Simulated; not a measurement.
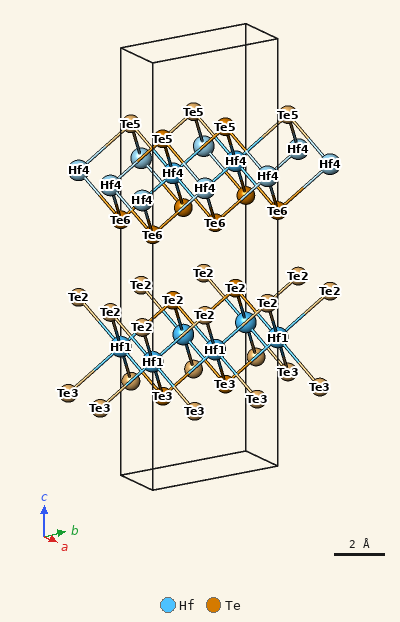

**Figure 1.** The starting structure (ball-and-stick view of the 1 × 2 repeat of the cell, with the vacuum cut short, seen slightly off an axis; neighbours outside the cell are drawn fainter; atoms are numbered from 1 in the order of the input). An atom can appear more than once, as a periodic image.

Run report: HfTe2, geometry relaxation (part 1 of 2)

System: HfTe2 (slab, 6 atoms in the cell).
Method: DFT PBE+D3(BJ), scalar-relativistic, plane waves, PAW, PAW set soft_1, no spin polarisation.

The input holds or restrains some coordinates. Forces given for the steps count only the free coordinates. Figures and captions count atoms from 1; the log counts them from 0 in places.

### Input file
```yaml
crystal:
  lattice:
    - [3.9048263351, 0.0, 0.0]
    - [-1.9524131676, 3.3816788036, 0.0]
    - [0.0, 0.0, 24.6799810991]
  atoms:
    - { symbol: Hf, position: [0.0, 0.0, 0.2550707504] }
    - { symbol: Te, position: [0.3333333333, 0.6666666667, 0.3273647703] }
    - { symbol: Te, position: [0.6666666667, 0.3333333333, 0.1823340132] }
    - { symbol: Hf, position: [0.3333333333, 0.6666666667, 0.5393210186] }
    - { symbol: Te, position: [0.6666666667, 1.3333333333, 0.6120560413] }
    - { symbol: Te, position: [1.0, 1.0, 0.4670225131] }
basis:
  ecutwfc: 420
kpoints:
  mp_grid: { grid: [9, 9, 1] }
hamiltonian:
  xc: pbe
  pseudopotentials: { kind: paw, paw: { folder: soft_1 } }
  dispersion: d3bj
scf:
  occupations: { method: gaussian, width: 0.1 }
output:
  forces: true
  eigenvalues: true
relax:
  adjacent_minimum: "off"
  f_tol: 0.003
  max_steps: 20
  constraints: [{ site: 2 }, { sites: [0, 1, 3, 4, 5], fix: xy }]
efield:
  axis: 3
  dipole_correction: true
  ramp_width: 0.04
```

Command:
```bash
dft run input.yaml --threads 1 --pin off --max-ram 3072MiB --backend cpu --events-out ev --progress --plain --runs-dir out
```

### What the program printed
```
Engine: dft, x86_64-unknown-linux-gnu
Pseudopotentials: kind: paw
Pseudopotential: Hf, paw, valence charge 26, recommended cutoff 420 eV (normal), [file]
Pseudopotential: Te, paw, valence charge 16, recommended cutoff 420 eV (normal), [file]
Functional definition: PBE
  parameter kappa = 0.804
  parameter beta = 0.06672455060314922
  exchange = pbe_x(kappa = kappa, mu = beta*pi^2/3)
  correlation = pbe_c(beta = beta)
Crystal: 6 atoms, lattice volume = 325.896 Å³
Basis set: ecut = 420 eV, 6479 PW (Γ), exchange–correlation on 54×54×360 points (8 copies of the dense FFT grid, shifted against one another)
Bands: 70, of which v1, the nominal top of the filled ones, is band 58 counted from 1 (57 counted from 0)
Symmetry: 6 space group operations
k-points: 12 of 81 (time reversal used)
Non-local potential: Hf, projectors of the file, l = 0: 3, l = 1: 2, l = 2: 2, l = 3: 3
Non-local potential: Te, projectors of the file, l = 0: 2, l = 1: 2, l = 2: 2, l = 3: 1
PAW form: soft (Blöchl's): semilocal exchange-correlation on the pseudo side does not see the compensation charge
PAW one-centre angular grid: Hf, 590 points (default); XC on 64 Gauss nodes
PAW one-centre angular grid: Te, 590 points (default); XC on 64 Gauss nodes
Initial density: superposition of atomic densities (neutral atoms: chi_scale 0, normalization atom)
Initial wavefunctions: pseudopotential atomic-orbital guess
Functional: x = pbe(κ = 0.804, μ = 0.2195149727645171), c = pbe(β = 0.06672455060314922)
iter 1 solved again at ethr=1.79e-3 eV; its pass at ethr=3.10e-3 eV (dr2=2.08e0 eV) is discarded
SCF iter   1: F=—  HF=-59372.142667 eV  |F-HF|=—  |Δ(HF+E_count)|=         —  Δρ=2.13e-2  dr2=2.07e0  ethr=1.79e-3  p=-0.000 e·Å  D=-4.29e-9 V/Å  ΔV_dip=0.00 eV  dr2_dipole=1.42e-8  V_vac-E_F(+/−)=5.59/5.59 eV  ⟨swp⟩=1.3  Hψ=4299  notcnv=0
efield: sawtooth ramp at fractional position 0.8772 (placed from the atoms, in the widest stretch of the axis that holds none; the zero of the levels goes with the place), width 0.0400; the density the first Hamiltonian is built on has a dipole p = -0.000 e·Å; the dipole correction subtracts the counter field D = -4.29e-9 V/Å, which shifts the + side's vacuum level by +0.00 eV against the − side's; the planar-averaged density in the ramp window peaks in size at 8.5e-7 e/Å³
preconditioner: auto → LDOS  [insulator: Δε(μ)=0.154 eV  Ē_g=11.168 eV  σ=0.100 eV  W_gap=0.59  n_scr=84 (ndim 8)  ℏωp=15.9 eV  f_vac=0.439  D(μ)=1.09/eV (n_scr^D=6)  ε∞_Penn≈3.0  β→1.0]
SCF iter   2: F=—  HF=-59372.171569 eV  |F-HF|=—  |Δ(HF+E_count)|=   2.89e-2  Δρ=1.57e-2  dr2=1.34e0  ethr=1.79e-3  p=0.000 e·Å  D=4.88e-6 V/Å  ΔV_dip=-0.00 eV  dr2_dipole=2.60e-5  V_vac-E_F(+/−)=4.15/4.15 eV  ⟨swp⟩=3.8  Hψ=2526  notcnv=0  defer=52
SCF iter   3: F=—  HF=-59371.709282 eV  |F-HF|=—  |Δ(HF+E_count)|=   4.62e-1  Δρ=4.44e-3  dr2=8.67e-2  ethr=1.16e-3  p=0.000 e·Å  D=6.25e-5 V/Å  ΔV_dip=-0.00 eV  dr2_dipole=9.25e-8  V_vac-E_F(+/−)=4.86/4.86 eV  ⟨swp⟩=3.0  Hψ=1667  notcnv=0  defer=68
SCF iter   4: F=—  HF=-59371.672050 eV  |F-HF|=—  |Δ(HF+E_count)|=   3.72e-2  Δρ=1.59e-3  dr2=1.25e-2  ethr=7.48e-5  p=-0.000 e·Å  D=-6.64e-7 V/Å  ΔV_dip=0.00 eV  dr2_dipole=3.22e-7  V_vac-E_F(+/−)=4.83/4.83 eV  ⟨swp⟩=2.0  Hψ=1561  notcnv=0  defer=68
SCF iter   5: F=—  HF=-59371.668867 eV  |F-HF|=—  |Δ(HF+E_count)|=   3.18e-3  Δρ=4.12e-4  dr2=5.40e-4  ethr=1.07e-5  p=0.000 e·Å  D=5.12e-6 V/Å  ΔV_dip=-0.00 eV  dr2_dipole=9.61e-8  V_vac-E_F(+/−)=4.76/4.76 eV  ⟨swp⟩=2.0  Hψ=1345  notcnv=0  defer=68
SCF iter   6: F=—  HF=-59371.669092 eV  |F-HF|=—  |Δ(HF+E_count)|=   2.25e-4  Δρ=1.21e-4  dr2=3.02e-5  ethr=4.65e-7  p=0.000 e·Å  D=4.11e-6 V/Å  ΔV_dip=-0.00 eV  dr2_dipole=5.92e-9  V_vac-E_F(+/−)=4.77/4.77 eV  ⟨swp⟩=2.5  Hψ=1169  notcnv=0  defer=68
SCF iter   7: F=—  HF=-59371.669132 eV  |F-HF|=—  |Δ(HF+E_count)|=   3.99e-5  Δρ=3.95e-5  dr2=2.19e-6  ethr=2.60e-8  p=0.000 e·Å  D=4.87e-6 V/Å  ΔV_dip=-0.00 eV  dr2_dipole=1.93e-9  V_vac-E_F(+/−)=4.77/4.77 eV  ⟨swp⟩=2.0  Hψ=1396  notcnv=0  defer=68
iter 8 did not close the SCF: its close was put off until two iterations running show no level that it waits for move by more than its bar (scf_convergence_deferred on its scf_iter line)
SCF iter   8: F=-59371.669138 eV  HF=-59371.669138 eV  |F-HF|=6.10e-8  |Δ(HF+E_count)|=   6.20e-6  Δρ=6.68e-6  dr2=1.71e-7  ethr=1.94e-10  p=0.000 e·Å  D=4.53e-6 V/Å  ΔV_dip=-0.00 eV  dr2_dipole=4.31e-10  V_vac-E_F(+/−)=4.77/4.77 eV  ⟨swp⟩=14.6  Hψ=4885  notcnv=0
iter 9 did not close the SCF: its close was put off until two iterations running show no level that it waits for move by more than its bar (scf_convergence_deferred on its scf_iter line)
SCF iter   9: F=-59371.669138 eV  HF=-59371.669138 eV  |F-HF|=1.66e-8  |Δ(HF+E_count)|=   1.32e-7  Δρ=1.68e-6  dr2=7.94e-9  ethr=1.47e-10  p=0.000 e·Å  D=5.67e-6 V/Å  ΔV_dip=-0.00 eV  dr2_dipole=3.38e-10  V_vac-E_F(+/−)=4.77/4.77 eV  ⟨swp⟩=3.8  Hψ=3294  notcnv=0
SCF iter  10: F=-59371.669138 eV  HF=-59371.669138 eV  |F-HF|=2.19e-9  |Δ(HF+E_count)|=   1.95e-8  Δρ=7.91e-7  dr2=3.69e-9  ethr=6.84e-12  p=0.000 e·Å  D=4.69e-6 V/Å  ΔV_dip=-0.00 eV  dr2_dipole=2.77e-10  V_vac-E_F(+/−)=4.77/4.77 eV  ⟨swp⟩=3.3  Hψ=2642  notcnv=0
SCF 1 converged in 10 iterations: F = -59371.669138 eV  dr2 = 3.69e-9
  greatest PAW one-centre occupation: 0.998 electrons in one spin orbital (limit 2), on the Hf atom at site 0 (counted from 0), in its partial waves of l = 0
relax step   1: F+E_penalty+E_count = -59371.66913849 eV  Δ(F+E_penalty+E_count) = +0.000e0 eV  max|allowed force component| = 1.092e-1 eV/Å  Δτ_max = 0.0000 Å  (10 SCF iters, dr2 threshold 2.25e-7 eV, accepted)
Initial density: handed on by an earlier stage of this run
Initial wavefunctions: those handed on with the density
iter 1 solved again at ethr=8.40e-5 eV; its pass at ethr=3.10e-3 eV (dr2=9.74e-2 eV) is discarded
SCF iter   1: F=—  HF=-59371.671217 eV  |F-HF|=—  |Δ(HF+E_count)|=         —  Δρ=6.15e-3  dr2=9.57e-2  ethr=8.40e-5  p=-0.000 e·Å  D=-5.25e-7 V/Å  ΔV_dip=0.00 eV  dr2_dipole=1.06e-3  V_vac-E_F(+/−)=4.74/4.74 eV  ⟨swp⟩=1.7  Hψ=3014  notcnv=0  defer=52
efield: sawtooth ramp at fractional position 0.8772 (handed on by an earlier solve), width 0.0400; the density the first Hamiltonian is built on has a dipole p = -0.000 e·Å; the dipole correction subtracts the counter field D = -5.25e-7 V/Å, which shifts the + side's vacuum level by +0.00 eV against the − side's; the planar-averaged density in the ramp window peaks in size at 6.0e-6 e/Å³
preconditioner: auto → LDOS  [metal: Δε(μ)=0.124 eV  Ē_g=11.404 eV  σ=0.100 eV  W_gap=0.50  n_scr=84 (ndim 8)  ℏωp=15.9 eV  f_vac=0.453  D(μ)=2.25/eV (n_scr^D=8)  β→1.0]
SCF iter   2: F=—  HF=-59371.677225 eV  |F-HF|=—  |Δ(HF+E_count)|=   6.01e-3  Δρ=2.48e-3  dr2=2.99e-2  ethr=8.25e-5  p=0.007 e·Å  D=3.76e-3 V/Å  ΔV_dip=-0.09 eV  dr2_dipole=3.09e-4  V_vac-E_F(+/−)=4.69/4.78 eV  ⟨swp⟩=2.0  Hψ=1528  notcnv=0  defer=52
SCF iter   3: F=—  HF=-59371.672725 eV  |F-HF|=—  |Δ(HF+E_count)|=   4.50e-3  Δρ=1.11e-3  dr2=9.70e-3  ethr=2.58e-5  p=-0.004 e·Å  D=-2.49e-3 V/Å  ΔV_dip=0.06 eV  dr2_dipole=5.96e-4  V_vac-E_F(+/−)=4.80/4.74 eV  ⟨swp⟩=2.0  Hψ=1528  notcnv=0  defer=52
SCF iter   4: F=—  HF=-59371.671064 eV  |F-HF|=—  |Δ(HF+E_count)|=   1.66e-3  Δρ=4.64e-4  dr2=7.73e-4  ethr=8.36e-6  p=-0.001 e·Å  D=-4.03e-4 V/Å  ΔV_dip=0.01 eV  dr2_dipole=4.06e-6  V_vac-E_F(+/−)=4.76/4.75 eV  ⟨swp⟩=2.0  Hψ=911  notcnv=0  defer=52
SCF iter   5: F=—  HF=-59371.670859 eV  |F-HF|=—  |Δ(HF+E_count)|=   2.05e-4  Δρ=8.77e-5  dr2=4.98e-5  ethr=6.66e-7  p=-0.000 e·Å  D=-1.59e-4 V/Å  ΔV_dip=0.00 eV  dr2_dipole=1.03e-6  V_vac-E_F(+/−)=4.76/4.75 eV  ⟨swp⟩=2.0  Hψ=1184  notcnv=0  defer=52
SCF iter   6: F=—  HF=-59371.670877 eV  |F-HF|=—  |Δ(HF+E_count)|=   1.80e-5  Δρ=2.30e-5  dr2=2.47e-6  ethr=4.29e-8  p=-0.000 e·Å  D=-4.45e-5 V/Å  ΔV_dip=0.00 eV  dr2_dipole=5.62e-10  V_vac-E_F(+/−)=4.76/4.76 eV  ⟨swp⟩=2.0  Hψ=1523  notcnv=0  defer=70
iter 7 did not close the SCF: its close was put off until two iterations running show no level that it waits for move by more than its bar (scf_convergence_deferred on its scf_iter line)
SCF iter   7: F=-59371.670877 eV  HF=-59371.670877 eV  |F-HF|=2.55e-7  |Δ(HF+E_count)|=   1.84e-7  Δρ=8.56e-6  dr2=1.42e-7  ethr=6.42e-10  p=-0.000 e·Å  D=-9.36e-6 V/Å  ΔV_dip=0.00 eV  dr2_dipole=4.75e-10  V_vac-E_F(+/−)=4.76/4.76 eV  ⟨swp⟩=14.4  Hψ=4438  notcnv=0
iter 8 did not close the SCF: its close was put off until two iterations running show no level that it waits for move by more than its bar (scf_convergence_deferred on its scf_iter line)
SCF iter   8: F=-59371.670877 eV  HF=-59371.670877 eV  |F-HF|=5.17e-9  |Δ(HF+E_count)|=   2.93e-7  Δρ=2.23e-6  dr2=2.42e-8  ethr=1.22e-10  p=-0.000 e·Å  D=-4.54e-6 V/Å  ΔV_dip=0.00 eV  dr2_dipole=2.55e-9  V_vac-E_F(+/−)=4.76/4.76 eV  ⟨swp⟩=3.8  Hψ=2982  notcnv=0
SCF iter   9: F=-59371.670877 eV  HF=-59371.670877 eV  |F-HF|=1.41e-9  |Δ(HF+E_count)|=   2.09e-8  Δρ=5.91e-7  dr2=1.63e-9  ethr=2.09e-11  p=-0.000 e·Å  D=-2.07e-6 V/Å  ΔV_dip=0.00 eV  dr2_dipole=2.93e-10  V_vac-E_F(+/−)=4.76/4.76 eV  ⟨swp⟩=2.8  Hψ=2599  notcnv=0
SCF 2 converged in 9 iterations: F = -59371.670877 eV  dr2 = 1.63e-9
relax step   2: F+E_penalty+E_count = -59371.67087702 eV  Δ(F+E_penalty+E_count) = -1.739e-3 eV  max|allowed force component| = 2.567e-1 eV/Å  Δτ_max = 0.1945 Å  (9 SCF iters, dr2 threshold 7.45e-7 eV, accepted)
SCF iter   1: F=—  HF=-59371.679616 eV  |F-HF|=—  |Δ(HF+E_count)|=         —  Δρ=1.19e-3  dr2=7.56e-3  ethr=3.11e-5  p=-0.000 e·Å  D=-2.10e-6 V/Å  ΔV_dip=0.00 eV  dr2_dipole=9.04e-4  V_vac-E_F(+/−)=4.78/4.78 eV  ⟨swp⟩=3.2  Hψ=1954  notcnv=0  defer=69
efield: sawtooth ramp at fractional position 0.8772 (handed on by an earlier solve), width 0.0400; the density the first Hamiltonian is built on has a dipole p = -0.000 e·Å; the dipole correction subtracts the counter field D = -2.10e-6 V/Å, which shifts the + side's vacuum level by +0.00 eV against the − side's; the planar-averaged density in the ramp window peaks in size at 7.0e-6 e/Å³
preconditioner: auto → LDOS  [metal: Δε(μ)=0.064 eV  Ē_g=11.434 eV  σ=0.100 eV  W_gap=0.32  n_scr=84 (ndim 8)  ℏωp=15.9 eV  f_vac=0.455  D(μ)=2.29/eV (n_scr^D=8)  β→1.0]
SCF iter   2: F=—  HF=-59371.679659 eV  |F-HF|=—  |Δ(HF+E_count)|=   4.31e-5  Δρ=6.12e-4  dr2=4.49e-3  ethr=6.52e-6  p=-0.000 e·Å  D=-1.00e-4 V/Å  ΔV_dip=0.00 eV  dr2_dipole=3.35e-8  V_vac-E_F(+/−)=4.75/4.75 eV  ⟨swp⟩=2.0  Hψ=1569  notcnv=0  defer=69
SCF iter   3: F=—  HF=-59371.679029 eV  |F-HF|=—  |Δ(HF+E_count)|=   6.30e-4  Δρ=2.11e-4  dr2=5.57e-4  ethr=3.87e-6  p=0.000 e·Å  D=5.39e-5 V/Å  ΔV_dip=-0.00 eV  dr2_dipole=8.38e-6  V_vac-E_F(+/−)=4.78/4.78 eV  ⟨swp⟩=2.0  Hψ=1424  notcnv=0  defer=69
SCF iter   4: F=—  HF=-59371.678995 eV  |F-HF|=—  |Δ(HF+E_count)|=   3.50e-5  Δρ=5.18e-5  dr2=1.28e-5  ethr=4.80e-7  p=0.000 e·Å  D=3.60e-5 V/Å  ΔV_dip=-0.00 eV  dr2_dipole=3.20e-7  V_vac-E_F(+/−)=4.77/4.77 eV  ⟨swp⟩=2.0  Hψ=1343  notcnv=0  defer=69
SCF iter   5: F=-59371.678994 eV  HF=-59371.678993 eV  |F-HF|=3.15e-7  |Δ(HF+E_count)|=   1.21e-6  Δρ=1.20e-5  dr2=5.32e-7  ethr=3.55e-9  p=0.000 e·Å  D=2.17e-5 V/Å  ΔV_dip=-0.00 eV  dr2_dipole=2.04e-9  V_vac-E_F(+/−)=4.77/4.77 eV  ⟨swp⟩=13.9  Hψ=4371  notcnv=0
SCF 3 converged in 5 iterations: F = -59371.678994 eV  dr2 = 5.32e-7
relax step   3: F+E_penalty+E_count = -59371.67899362 eV  Δ(F+E_penalty+E_count) = -8.117e-3 eV  max|allowed force component| = 7.357e-3 eV/Å  Δτ_max = 0.0487 Å  (5 SCF iters, dr2 threshold 4.12e-6 eV, accepted)
iter 1 solved again at ethr=4.58e-10 eV; its pass at ethr=3.10e-3 eV (dr2=5.32e-7 eV) is discarded
SCF iter   1: F=—  HF=-59371.678999 eV  |F-HF|=—  |Δ(HF+E_count)|=         —  Δρ=1.20e-5  dr2=5.32e-7  ethr=4.58e-10  p=0.000 e·Å  D=2.17e-5 V/Å  ΔV_dip=-0.00 eV  dr2_dipole=2.05e-9  V_vac-E_F(+/−)=4.77/4.77 eV  ⟨swp⟩=1.0  Hψ=2040  notcnv=0
efield: sawtooth ramp at fractional position 0.8772 (handed on by an earlier solve), width 0.0400; the density the first Hamiltonian is built on has a dipole p = 0.000 e·Å; the dipole correction subtracts the counter field D = 2.17e-5 V/Å, which shifts the + side's vacuum level by -0.00 eV against the − side's; the planar-averaged density in the ramp window peaks in size at 7.0e-6 e/Å³
preconditioner: auto → LDOS  [metal: Δε(μ)=0.073 eV  Ē_g=11.428 eV  σ=0.100 eV  W_gap=0.36  n_scr=84 (ndim 8)  ℏωp=15.9 eV  f_vac=0.455  D(μ)=2.23/eV (n_scr^D=8)  β→1.0]
SCF iter   2: F=—  HF=-59371.678994 eV  |F-HF|=—  |Δ(HF+E_count)|=   5.47e-6  Δρ=6.66e-6  dr2=4.30e-7  ethr=4.58e-10  p=0.000 e·Å  D=1.83e-5 V/Å  ΔV_dip=-0.00 eV  dr2_dipole=7.73e-9  V_vac-E_F(+/−)=4.77/4.77 eV  ⟨swp⟩=2.0  Hψ=1465  notcnv=0
SCF iter   3: F=—  HF=-59371.678994 eV  |F-HF|=—  |Δ(HF+E_count)|=   3.91e-8  Δρ=2.74e-6  dr2=6.13e-8  ethr=3.71e-10  p=0.000 e·Å  D=2.17e-5 V/Å  ΔV_dip=-0.00 eV  dr2_dipole=2.93e-11  V_vac-E_F(+/−)=4.77/4.77 eV  ⟨swp⟩=2.0  Hψ=1465  notcnv=0
SCF iter   4: F=-59371.678994 eV  HF=-59371.678994 eV  |F-HF|=4.37e-11  |Δ(HF+E_count)|=   8.72e-9  Δρ=1.02e-6  dr2=5.01e-9  ethr=7.76e-12  p=0.000 e·Å  D=2.13e-5 V/Å  ΔV_dip=-0.00 eV  dr2_dipole=5.37e-10  V_vac-E_F(+/−)=4.77/4.77 eV  ⟨swp⟩=5.8  Hψ=3768  notcnv=0
SCF 4 converged in 4 iterations: F = -59371.678994 eV  dr2 = 5.01e-9
relax step   4: F+E_penalty+E_count = -59371.67899388 eV  Δ(F+E_penalty+E_count) = -2.612e-7 eV  max|allowed force component| = 7.555e-3 eV/Å  Δτ_max = 0.0000 Å  (4 SCF iters, accepted)
SCF iter   1: F=—  HF=-59371.678967 eV  |F-HF|=—  |Δ(HF+E_count)|=         —  Δρ=1.28e-4  dr2=4.83e-5  ethr=6.75e-7  p=0.000 e·Å  D=2.15e-5 V/Å  ΔV_dip=-0.00 eV  dr2_dipole=5.98e-6  V_vac-E_F(+/−)=4.77/4.77 eV  ⟨swp⟩=2.6  Hψ=1283  notcnv=0  defer=35
efield: sawtooth ramp at fractional position 0.8772 (handed on by an earlier solve), width 0.0400; the density the first Hamiltonian is built on has a dipole p = 0.000 e·Å; the dipole correction subtracts the counter field D = 2.15e-5 V/Å, which shifts the + side's vacuum level by -0.00 eV against the − side's; the planar-averaged density in the ramp window peaks in size at 6.9e-6 e/Å³
SCF iter   2: F=—  HF=-59371.678965 eV  |F-HF|=—  |Δ(HF+E_count)|=   2.52e-6  Δρ=5.22e-5  dr2=1.30e-5  ethr=4.16e-8  p=-0.000 e·Å  D=-7.87e-6 V/Å  ΔV_dip=0.00 eV  dr2_dipole=1.31e-7  V_vac-E_F(+/−)=4.77/4.77 eV  ⟨swp⟩=2.0  Hψ=1644  notcnv=0  defer=35
SCF iter   3: F=—  HF=-59371.678962 eV  |F-HF|=—  |Δ(HF+E_count)|=   2.34e-6  Δρ=2.28e-5  dr2=3.46e-6  ethr=1.12e-8  p=-0.000 e·Å  D=-8.09e-7 V/Å  ΔV_dip=0.00 eV  dr2_dipole=3.00e-8  V_vac-E_F(+/−)=4.77/4.77 eV  ⟨swp⟩=2.0  Hψ=1433  notcnv=0  defer=35
SCF iter   4: F=—  HF=-59371.679005 eV  |F-HF|=—  |Δ(HF+E_count)|=   4.22e-5  Δρ=7.14e-6  dr2=1.84e-7  ethr=2.98e-9  p=-0.000 e·Å  D=-3.29e-6 V/Å  ΔV_dip=0.00 eV  dr2_dipole=1.05e-9  V_vac-E_F(+/−)=4.77/4.77 eV  ⟨swp⟩=2.0  Hψ=1209  notcnv=0  defer=35
SCF iter   5: F=—  HF=-59371.679005 eV  |F-HF|=—  |Δ(HF+E_count)|=   4.49e-8  Δρ=1.14e-6  dr2=1.11e-8  ethr=1.59e-10  p=-0.000 e·Å  D=-6.35e-6 V/Å  ΔV_dip=0.00 eV  dr2_dipole=1.19e-10  V_vac-E_F(+/−)=4.77/4.77 eV  ⟨swp⟩=2.0  Hψ=1441  notcnv=0  defer=35
SCF iter   6: F=-59371.679005 eV  HF=-59371.679005 eV  |F-HF|=1.05e-9  |Δ(HF+E_count)|=   5.93e-9  Δρ=3.39e-7  dr2=4.70e-10  ethr=7.76e-12  p=-0.000 e·Å  D=-6.50e-6 V/Å  ΔV_dip=0.00 eV  dr2_dipole=5.34e-12  V_vac-E_F(+/−)=4.77/4.77 eV  ⟨swp⟩=11.0  Hψ=3700  notcnv=0
SCF 5 converged in 6 iterations: F = -59371.679005 eV  dr2 = 4.70e-10
relax step   5: F+E_penalty+E_count = -59371.67900451 eV  Δ(F+E_penalty+E_count) = -1.063e-5 eV  max|allowed force component| = 1.346e-3 eV/Å  Δτ_max = 0.0033 Å  (6 SCF iters, accepted)
```
